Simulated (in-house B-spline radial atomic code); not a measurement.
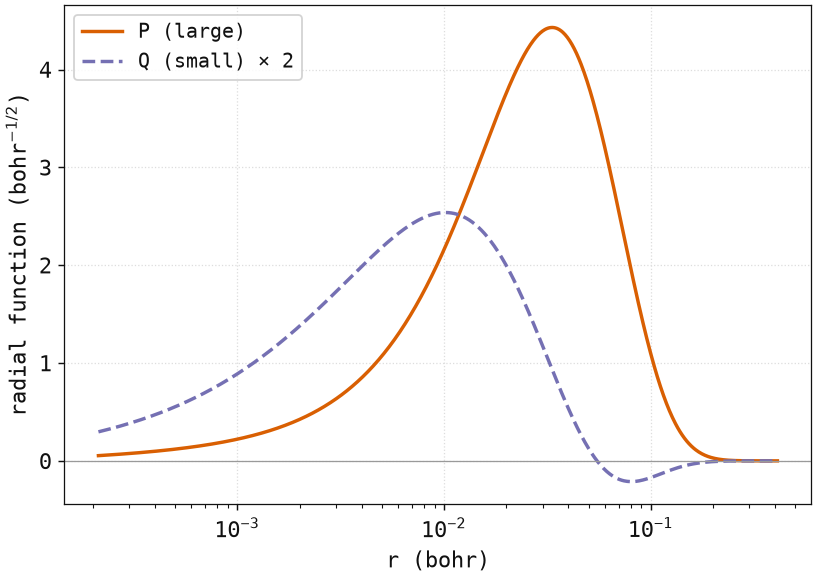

The plutonium ion Pu⁸⁶⁺ in the configuration [He] 2s1 2p4 3d1 (open shells shared over both j by 2j + 1). Level of theory: Dirac-Hartree-Fock, average of configuration, Fermi nucleus, basis-set limit. Computed with an in-house B-spline radial code.

```
Z = 94
electrons = 8.0
configuration = [He] 2s1 2p4 3d1
hamiltonian = dirac
method = hf
spin_polarised = False
nucleus = fermi
rms_radius = 5.8948
mass_number = 244
atomic_mass = 244.064204401
speed_of_light = 137.035999084
```

The plot shows the large and small radial components of one occupied spinor.

**Which spinor (n, l, j) is it?**

It is 2p1/2. The spinor has κ = 1: the large component has l = 1 and 0 radial nodes, the small one has l = 0. The small component carries 3.3 % of the norm; ⟨r⟩ = 0.0429 bohr and the eigenvalue is −32.14 keV. The nodes of P give n − l − 1 and its extent picks the shell; Q has as many nodes as P for κ < 0 and one more for κ > 0.

Time and hardware: the calculation behind this took 0.24 s of wall time on one thread (processor not recorded).
